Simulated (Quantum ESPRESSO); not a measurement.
# Core-hole calculation of the K K edge in K (Im-3m), part 2 of 3

What does one-electron theory with a core hole give for the K K edge of K (Im-3m)?

Quantum ESPRESSO 7.5; X-ray absorption near-edge structure, plane-wave PAW PBEsol, one-electron final states by a Lanczos continued fraction.

So far. Step 2 (Ground state of the crystal): The mesh shows no gap, so the system is treated as a metal and the core electron is put at the Fermi level (neutral cell). Step 3 (Spectrum without a core hole, K atom 1): Main maxima below 30 eV (height): 1.2 eV (0.76), 7.5 eV (2.10), 12.4 eV (1.26), 18.8 eV (1.55), 19.6 eV (1.35), 25.9 eV (1.24) and 27.1 eV (1.24). A K edge sees empty p states on the absorber.

The database entry behind the starting cell lists a temperature near 5 K, so it need not match the best structure at ambient conditions.

## (6) The atom with a core hole

Level of this step: all-electron atom with a core hole and its PAW potential, PBEsol, scalar-relativistic (Quantum ESPRESSO).

The final state has one core electron fewer, so a PAW data set is made for an atom with that hole.

Input file K.pbesol-spn-kjpaw-1sch.ld1.in:

```
&input
   title='K', zed=19., rel=1, iswitch=3, dft='PBESOL',
   config='1s1 2s2 2p6 3s2 3p6 4s2 4p0 3d-1'
/
&inputp
   file_pseudopw='K.pbesol-spn-kjpaw-1sch.UPF', author='',
   lpaw=.true.,
   pseudotype=3,
   lloc=-1,
   rcloc=1.5,
   which_augfun='PSQ',
   rmatch_augfun_nc=.true.,
   nlcc=.true.,
   new_core_ps=.true.,
   rcore=1.0,
   tm=.true.,
   zval=10,
   lgipaw_reconstruction=.true., use_paw_as_gipaw=.true.
/
6
3S  1  0  2.00  0.00  1.20  1.30  0.0
4S  2  0  2.00  0.00  1.20  1.30  0.0
3P  2  1  6.00  0.00  1.40  1.60  0.0
4P  3  1  0.00  0.00  1.40  1.60  0.0
3D  3  2  0.00  0.05  1.20  1.70  0.0
3D  3  2  0.00  1.00  1.20  1.70  0.0
```

Run with:

```bash
> ld1.x < K.pbesol-spn-kjpaw-1sch.ld1.in > K.pbesol-spn-kjpaw-1sch.ld1.out
```

Output:

```text
     [... banner and references ...]
PAW data will be used for GIPAW calculation
     --------------------------- All-electron run ----------------------------

     K
     scalar relativistic calculation

     atomic number is 19.00
     dft =PBESOL   lsd =0 sic =0 latt =0  beta=0.20 tr2=1.0E-14
     Exchange-correlation= PBESOL
                           (   1   4  10   8   0   0   0)
     mesh =1165 r(mesh) = 100.03909 a.u. xmin = -7.00 dx = 0.01250
     1 Ry =  13.60569312 eV, c = 137.03599908

     n l     nl                  e(Ry)          e(Ha)          e(eV)
     1 0     1S 1( 1.00)      -273.9941      -136.9971     -3727.8797
     2 0     2S 1( 2.00)       -29.4487       -14.7243      -400.6698
     2 1     2P 1( 6.00)       -24.6028       -12.3014      -334.7376
[...]
final scf error:  5.5E-15 reached in  27 iterations

     Etot =    -936.545979 Ry,    -468.272990 Ha,  -12742.357190 eV

     Ekin =     940.839265 Ry,     470.419632 Ha,   12800.770312 eV
     Encl =   -2275.864125 Ry,   -1137.932063 Ha,  -30964.708880 eV
     Eh   =     453.149098 Ry,     226.574549 Ha,    6165.407560 eV
     Exc  =     -54.670216 Ry,     -27.335108 Ha,    -743.826181 eV

     normalization and overlap integrals

     s(1S/1S) =  1.000000  <r> =   0.0799  <r2> =    0.0086  r(max) =   0.0526
     s(1S/2S) = -0.001665
     s(1S/3S) = -0.000582
     s(1S/4S) = -0.000157
     s(2S/2S) =  1.000000  <r> =   0.3725  <r2> =    0.1643  r(max) =   0.3067
[...]
s(2P/2P) =  1.000000  <r> =   0.3293  <r2> =    0.1340  r(max) =   0.2480
     s(2P/3P) = -0.000255
     s(2P/4P) = -0.000054
     s(3S/3S) =  1.000000  <r> =   1.1764  <r2> =    1.5978  r(max) =   1.0056
[...]
Etot =    -936.545979 Ry,    -468.272990 Ha,  -12742.357190 eV

     Ekin =     940.839265 Ry,     470.419632 Ha,   12800.770312 eV
     Encl =   -2275.864125 Ry,   -1137.932063 Ha,  -30964.708880 eV
     Eh   =     453.149098 Ry,     226.574549 Ha,    6165.407560 eV
     Exc  =     -54.670216 Ry,     -27.335108 Ha,    -743.826181 eV

     normalization and overlap integrals

[...]
s(2S/4S) = -0.000086
     s(2P/2P) =  1.000000  <r> =   0.3293  <r2> =    0.1340  r(max) =   0.2480
     s(2P/3P) = -0.000255
     s(2P/4P) = -0.000054
     s(3S/3S) =  1.000000  <r> =   1.1764  <r2> =    1.5978  r(max) =   1.0056
     s(3S/4S) = -0.000047
     s(3P/3P) =  1.000000  <r> =   1.2710  <r2> =    1.9069  r(max) =   1.0440
     s(3P/4P) = -0.000030
     s(4S/4S) =  1.000000  <r> =   4.0624  <r2> =   18.9033  r(max) =   3.4231
     s(4P/4P) =  1.000000  <r> =   5.3188  <r2> =   32.8984  r(max) =   4.3408

     ------------------------ End of All-electron run ------------------------

     ---------------------- Testing the pseudopotential ----------------------

     K
     scalar relativistic calculation

     atomic number is 19.00   valence charge is 10.00
     dft = SLA  PW   PSX  PSC   lsd =0 sic =0 latt =0  beta=0.20 tr2=1.0E-14
     mesh =1165 r(mesh) = 100.03909 xmin = -7.00 dx = 0.01250

     n l     nl             e AE (Ry)        e PS (Ry)    De AE-PS (Ry)
[...]
2 1     3P   1( 6.00)       -2.07606       -2.07604       -0.00002
     3 1     4P   1( 0.00)       -0.10639       -0.10639       -0.00000

     eps = 4.6E-15  iter =  6

     Etot =    -936.545979 Ry,    -468.272990 Ha,  -12742.357190 eV
     Etotps =  -115.894642 Ry,     -57.947321 Ha,   -1576.826936 eV

     Ekin =      88.470619 Ry,      44.235309 Ha,    1203.704089 eV
     Encl =    -206.164384 Ry,    -103.082192 Ha,   -2805.009339 eV
     Ehrt =      56.469409 Ry,      28.234705 Ha,     768.305456 eV
     Ecxc =     -54.670287 Ry,     -27.335143 Ha,    -743.827142 eV
     (Ecc =      -1.309992 Ry,      -0.654996 Ha,     -17.823355 eV)

     ---------------------- End of pseudopotential test ----------------------
```

Run time: 0.71 s. Hardware: 1 MPI rank of Arm Neoverse V2, shared host; peak memory 0.12 GiB.

Removing the core electron and adding it to the valence shell costs the free atom 3619.4 eV.

## (7) Supercell with XCH, K atom 1

The holes are 7.4 Å apart. The excited electron is kept in the cell, where it fills the lowest empty states and screens the hole.

Input file scf.in:

```
&control
   calculation='scf', prefix='x', pseudo_dir='../pp', outdir='tmp', tprnfor=.true.
/
&system
   ibrav=0, nat=4, ntyp=2, nbnd=23
   ecutwfc=45, ecutrho=310
   occupations='smearing', smearing='mv', degauss=0.015
/
&electrons
   conv_thr=4.0e-08, electron_maxstep=120
   mixing_beta=0.5
/
ATOMIC_SPECIES
K0 1.0 K.pbesol-spn-kjpaw-1sch.UPF
K 1.0 K.pbesol-spn-kjpaw.UPF
CELL_PARAMETERS angstrom
  5.22500000 -5.22500000 0.00000000
  5.22500000 0.00000000 -5.22500000
  5.22500000 0.00000000 5.22500000
ATOMIC_POSITIONS crystal
K0   0.00000000 0.00000000 0.00000000
K    0.00000000 0.50000000 0.50000000
K    0.50000000 0.75000000 0.25000000
K    0.50000000 0.25000000 0.75000000
K_POINTS automatic
5 5 5 0 0 0
```

Run with:

```bash
> OMP_NUM_THREADS=1 mpirun --oversubscribe --bind-to none -np 4 pw.x -nk 4 -in scf.in > scf.out
```

Output:

```text
     [... banner and references ...]
[banner, memory and clock lines left out]
using ibrav=0 with symmetry is DISCOURAGED, use correct ibrav instead

     G-vector sticks info

     bravais-lattice index     =            0
     lattice parameter (alat)  =      13.9637  a.u.
     unit-cell volume          =    1925.2427 (a.u.)^3
     number of atoms/cell      =            4
     number of atomic types    =            2
     number of electrons       =        37.00
     number of Kohn-Sham states=           23
     kinetic-energy cutoff     =      45.0000  Ry
     charge density cutoff     =     310.0000  Ry
     scf convergence threshold =      4.0E-08
     mixing beta               =       0.5000
     number of iterations used =            8  plain     mixing
     Exchange-correlation= SLA  PW   PSX  PSC
                           (   1   4  10   8   0   0   0)

     celldm(1)=  13.963689  celldm(2)=   0.000000  celldm(3)=   0.000000
     celldm(4)=   0.000000  celldm(5)=   0.000000  celldm(6)=   0.000000

     crystal axes: (cart. coord. in units of alat)
               a(1) = (   0.707107  -0.707107   0.000000 )
               a(2) = (   0.707107   0.000000  -0.707107 )
               a(3) = (   0.707107   0.000000   0.707107 )

     reciprocal axes: (cart. coord. in units 2 pi/alat)
               b(1) = (  0.000000 -1.414214  0.000000 )
               b(2) = (  0.707107  0.707107 -0.707107 )
               b(3) = (  0.707107  0.707107  0.707107 )

     ../pp/K.pbesol-spn-kjpaw-1sch.UPF
     Pseudo is Projector augmented-wave + core cor, Zval = 10.0
     Shape of augmentation charge: PSQ
[...]
k = 0.4243 0.4243 0.1414 (  9819 PWs)   bands (ev):

[...]
k =-0.1414-0.1414-0.4243 (  9821 PWs)   bands (ev):

[...]
k = 0.0000 0.0000-0.2828 (  9785 PWs)   bands (ev):

[...]
k = 0.5657 0.5657-0.0000 (  9831 PWs)   bands (ev):

[...]
k = 0.0000 0.0000-0.5657 (  9817 PWs)   bands (ev):

[...]
0.2919   1.3790   1.9480   2.0445   2.3125   2.3125   2.9391

          k = 0.5657 0.2828-0.0000 (  9814 PWs)   bands (ev):

   -40.0789 -29.9999 -29.8368 -29.8367 -22.7431 -22.7431 -22.7431 -13.5465
   -13.5452 -13.5440 -13.3893 -13.3856 -13.3828 -13.3802 -13.3780 -13.3772
     0.4608   1.2862   1.5321   1.7461   2.6942   2.7246   2.8738

     the Fermi energy is     1.8611 ev

!    total energy              =    -450.12513785 Ry
     total all-electron energy =     -4544.602567 Ry
     estimated scf accuracy    <       0.00000003 Ry
     smearing contrib. (-TS)   =      -0.00076432 Ry
     internal energy E=F+TS    =    -450.12437352 Ry

     The total energy is F=E-TS. E is the sum of the following terms:
     one-electron contribution =    -154.98632424 Ry
     hartree contribution      =      80.55369902 Ry
     xc contribution           =     -44.87483794 Ry
     ewald contribution        =    -126.28449748 Ry
     one-center paw contrib.   =    -204.53241287 Ry

     convergence has been achieved in   6 iterations

     Forces acting on atoms (cartesian axes, Ry/au):

     atom    1 type  1   force =    -0.00000000   -0.00000000   -0.00000000
     atom    2 type  2   force =    -0.00000000   -0.00000000    0.00000000
     atom    3 type  2   force =    -0.00000000   -0.00000000    0.00000000
     atom    4 type  2   force =     0.00000000   -0.00000000   -0.00000000

     Total force =     0.000000     Total SCF correction =     0.000000

     XML data file, charge density, pseudopotentials, collected wavefunctions
```

The job ended after 17 s (4 MPI ranks; peak memory 0.28 GiB; 69 s of CPU time).

Energy with the hole: -61832.468 eV, cores included.

## (8) Spectrum with XCH, K atom 1

The Lanczos recursion gives the spectrum without computing empty bands; each polarisation needs a run of its own on the full k mesh. xe0 is set between filled and empty states, and states below it are cut, here at the Fermi level, which holds the excited electron. The file of filecore holds the core orbital, taken from the hole-free data set.

Input file xspectra.in:

```
&input_xspectra
   calculation='xanes_dipole', edge='K'
   prefix='x', outdir='tmp', xiabs=1, xe0=1.8611
   xonly_plot=.false., x_save_file='xanes.sav'
   xniter=3000, xcheck_conv=20, xerror=0.005
   xcoordcrys=.false., xepsilon(1)=1, xepsilon(2)=0, xepsilon(3)=0
/
&plot
   xnepoint=413, xemin=-10, xemax=45, terminator=.true., cut_occ_states=.true.
   xgamma=0.4
/
&pseudos
   filecore='../K.wfc'
/
&cut_occ
   cut_desmooth=0.1, cut_stepl=0.05, cut_stepu=0.05, cut_ierror=1e-5
/
6 6 6 0 0 0
```

Run with:

```bash
> OMP_NUM_THREADS=1 mpirun --oversubscribe --bind-to none -np 4 xspectra.x -nk 4 -in xspectra.in > xspectra.out
```

Output:

```text
     [... banner and references ...]
Reading input_file

     calculation: xanes_dipole

     xepsilon  [cartesian coordinates]:   1.000000   0.000000   0.000000

     xonly_plot: FALSE
        => complete calculation: Lanczos + spectrum plot

     filecore (core-wavefunction file): ../K.wfc

     main plot parameters:
        cut_occ_states: TRUE
        gamma_mode:  constant
        -> using xgamma [eV]:  0.40
        xemin [eV]: -10.00
        xemax [eV]:  45.00
        xnepoint:  413
        xe0 [eV]:   1.861100 (energy zero read in input file)

     WARNING: variable ef_r is obsolete

                      Reading SCF save directory: x.save

     tmp/x.save/

     Exchange-correlation= PBESOL
                           (   1   4  10   8   0   0   0)

     G-vector sticks info

                           Getting the Fermi energy

     From SCF save directory:
        ehomo [eV]:    2.0572 (highest occupied level)
        elumo [eV]:    2.2472 (lowest occupied level)
        ef    [eV]:    2.0572

     -> ef (in eV) will be written in x_save_file

                           Energy zero of the spectrum

     -> ef will NOT be used as energy zero of the spectrum
       (because xe0 read in input file)

     G-vector sticks info

     bravais-lattice index     =            0
     lattice parameter (alat)  =      13.9637  a.u.
     unit-cell volume          =    1925.2427 (a.u.)^3
     number of atoms/cell      =            4
     number of atomic types    =            2
     number of electrons       =        37.00
     number of Kohn-Sham states=           23
     kinetic-energy cutoff     =      45.0000  Ry
     charge density cutoff     =     310.0000  Ry
     Exchange-correlation= PBESOL
                           (   1   4  10   8   0   0   0)

     celldm(1)=  13.963689  celldm(2)=   0.000000  celldm(3)=   0.000000
     celldm(4)=   0.000000  celldm(5)=   0.000000  celldm(6)=   0.000000

     crystal axes: (cart. coord. in units of alat)
               a(1) = (   0.707107  -0.707107   0.000000 )
               a(2) = (   0.707107   0.000000  -0.707107 )
               a(3) = (   0.707107   0.000000   0.707107 )

     reciprocal axes: (cart. coord. in units 2 pi/alat)
               b(1) = (  0.000000 -1.414214  0.000000 )
               b(2) = (  0.707107  0.707107 -0.707107 )
               b(3) = (  0.707107  0.707107  0.707107 )

     ../pp/K.pbesol-spn-kjpaw-1sch.UPF
     Pseudo is Projector augmented-wave + core cor, Zval = 10.0
     Shape of augmentation charge: PSQ
     Using radial grid of 1165 points,  6 beta functions with:
                l(1) =   0
                l(2) =   0
                l(3) =   1
                l(4) =   1
                l(5) =   2
[...]
Q(r) pseudized with 0 coefficients

     ../pp/K.pbesol-spn-kjpaw.UPF
     Pseudo is Projector augmented-wave + core cor, Zval =  9.0
     Shape of augmentation charge: PSQ
     Using radial grid of 1165 points,  6 beta functions with:
[...]
l(4) =   1
                l(5) =   2
                l(6) =   2
     Q(r) pseudized with 0 coefficients

     atomic species   valence    mass     pseudopotential
     K0               10.00     1.00000     K ( 1.00)
     K                 9.00     1.00000     K ( 1.00)

     48 Sym. Ops., with inversion, found

   Cartesian axes

     site n.     atom                  positions (alat units)
         1        K0     tau(   1) = (   0.0000000   0.0000000   0.0000000  )
         2        K      tau(   2) = (   0.7071068   0.0000000   0.0000000  )
         3        K      tau(   3) = (   1.0606602  -0.3535534  -0.3535534  )
         4        K      tau(   4) = (   1.0606602  -0.3535534   0.3535534  )

     number of k points=   216  Marzari-Vanderbilt smearing, width (Ry)=  0.0150

     Number of k-points >= 100: set verbosity='high' to print them.

     Dense  grid:   177663 G-vectors     FFT dimensions: (  80,  80,  80)

     Smooth grid:    78343 G-vectors     FFT dimensions: (  60,  60,  60)

     The potential is recalculated from file :
     tmp/x.save/charge-density

     Starting wfcs are   32 atomic wfcs
     Checking if some PAW data can be deallocated...

               Reading core wavefunction file for the absorbing atom

     ../K.wfc successfully read

                              Attributing the PAW radii
                     for the absorbing atom [units: Bohr radius]

        PAW proj 1: r_paw(l= 0)= 1.95  (1.5*r_cut)
        PAW proj 2: r_paw(l= 0)= 1.95  (1.5*r_cut)
        PAW proj 3: r_paw(l= 1)= 2.40  (1.5*r_cut)
        PAW proj 4: r_paw(l= 1)= 2.40  (1.5*r_cut)
        PAW proj 5: r_paw(l= 2)= 2.55  (1.5*r_cut)
        PAW proj 6: r_paw(l= 2)= 2.55  (1.5*r_cut)

        NB: The calculation will not necessary use all these r_paw values.
            - For a edge in the electric-dipole approximation,
              only the r_paw(l=1) values are used.
            - For a K edge in the electric-quadrupole approximation,
              only the r_paw(l=2) values are used.

            - For a L2 or L3 edge in the electric-quadrupole approximation,

              all projectors (s, p and d) are used.

                          Starting XANES calculation
                     in the electric dipole approximation

     Method of calculation based on the Lanczos recursion algorithm
        - STEP 1: Construction of a kpoint-dependent Lanczos basis,
          in which the Hamiltonian is tridiagonal (each 'iter'
          corresponds to the calculation of one more Lanczos vector)
        - STEP 2: Calculation of the cross-section as a continued fraction
          averaged over the k-points.

     ... Begin STEP 1 ...

        Radial transition matrix element(s) used in the calculation of the
        initial vector of the Lanczos basis (|tilde{phi}_abs> normalized)
        | For PAW proj. (l=1) #1: radial matrix element =   0.017978267
        | For PAW proj. (l=1) #2: radial matrix element =   0.022283370

NB: the    54 k-point are not all listed below because npool=  4
        |-------------------------------------------------------------
        ! k-point #     1:  ( 0.0000,  0.0000,  0.0000),  0.0093,   1
        |-------------------------------------------------------------
 okvan= T
        |   Norm of the initial Lanczos vector: 0.14460350E-01
        |   Estimated error at iter     20:   1.01472374
        |   Estimated error at iter     40:   0.34415759
        |   Estimated error at iter     60:   0.27454846
        |   Estimated error at iter     80:   0.36664769
        |   Estimated error at iter    100:   0.17702121
[...]
!   => CONVERGED at iter    200 with error=  0.00352920
        |-------------------------------------------------------------
        ! k-point #     2:  ( 0.1179,  0.1179,  0.1179),  0.0093,   1
        |-------------------------------------------------------------
 okvan= T
        |   Norm of the initial Lanczos vector: 0.14447582E-01
[...]
!   => CONVERGED at iter    540 with error=  0.00337272
        |-------------------------------------------------------------
     [... 51 further k-points ...]
        ! k-point #    54:  ( 0.8250,  0.5893,  0.3536),  0.0093,   1
        |-------------------------------------------------------------
 okvan= T
        |   Norm of the initial Lanczos vector: 0.14452421E-01
[...]
|   Estimated error at iter    500:   0.00559416
        |   Estimated error at iter    520:   0.00792848
        |   Estimated error at iter    540:   0.00738085
        !   => CONVERGED at iter    560 with error=  0.00267294

     Results of STEP 1 successfully written in x_save_file
     x_save_file name:
     ->  xanes.sav
     x_save_file version:  2

     ... End STEP 1 ...

     ... Begin STEP 2 ...

     The spectrum is calculated using the following parameters:
        xe0 [eV]:    1.8611
        the occupied states are elimintate from the spectrum
        xemin [eV]: -10.00
        xemax [eV]:  45.00
        xnepoint:  413
        constant broadening parameter [eV]:    0.400
        Core level energy [eV]:  -3608.
         (from electron binding energy of neutral atoms in X-ray data booklet)

     Cross-section successfully written in xanes.dat

     ... End STEP 2 ...

                                END JOB XSpectra
```

Wall time 2.8 min (4 MPI ranks); peak memory 0.23 GiB; 11 min of CPU time.

The K K spectrum, K atom 1, excited-electron core hole (neutral cell) (energy from the energy zero of the input (xe0, at the border of filled and empty states); intensity scaled to a mean of 1 over the first 20 eV; the points at xe0, where the cut of filled states can leave a spike, are interpolated):

```tsv
E (eV)	intensity
-2.0	0.06
-0.5	0.22
1.0	1.23
2.5	0.51
4.0	0.99
5.5	0.82
7.0	1.95
8.5	0.82
10.0	0.77
11.5	0.93
13.0	1.04
14.5	1.04
16.0	0.99
17.5	1.24
19.0	1.04
20.5	0.84
22.0	0.91
23.5	1.02
25.0	0.95
26.5	0.95
28.0	0.79
29.5	0.81
31.0	1.09
```

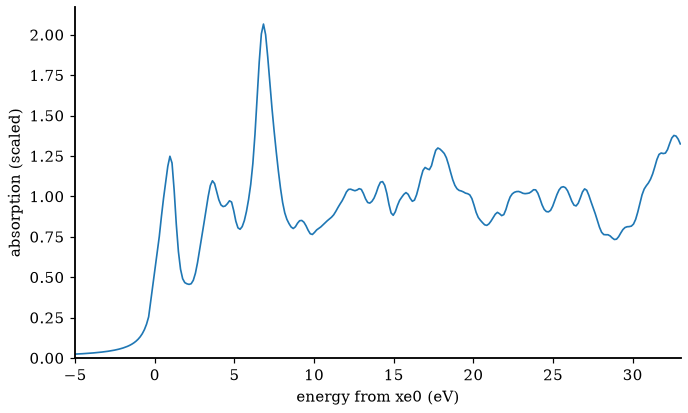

The K K edge, K atom 1, excited-electron core hole (neutral cell): main maxima at 0.9, 6.8 and 17.8 eV.

Main maxima below 30 eV (height): 0.9 eV (1.25), 3.6 eV (1.10), 6.8 eV (2.07), 14.3 eV (1.09), 17.8 eV (1.30) and 25.6 eV (1.06). 

The total-energy difference is 3619.05 eV. One term is added: -19.86 eV, since the hole is spin-paired here and a spin-polarised one costs that much less in the free atom (computed apart). The photon energy is then 3599.19 eV. The tabulated edge of the element is 3608.4 eV. The functional leaves an error in such absolute values: in the free atom PBEsol prices this hole 5.3 eV below PBE (computed apart), and PBE is itself good to a few eV.

(Continued in part 3 of 3.)

[Banner, clock and machine lines of the logs are left out without a mark of their own.]

[Logs are printed without paths, hosts, clocks, repeated set-up lines and the standing remarks that a program may print on its own settings, such as how far it seeks lower states.]

[Hosts, paths, dates, database ids (printed as entryN), source tags and the programs' standing remarks are cut or masked in the printed files.]

[Lists of maxima count a maximum above −3 eV only where it reaches 4 % of the highest in the window and stands out from its surroundings by 2 % of it (1.5 % where it reaches 55 %); shoulders and weaker maxima are passed over, and of the rest the first, up to two pre-edge ones and the few strongest are named.]
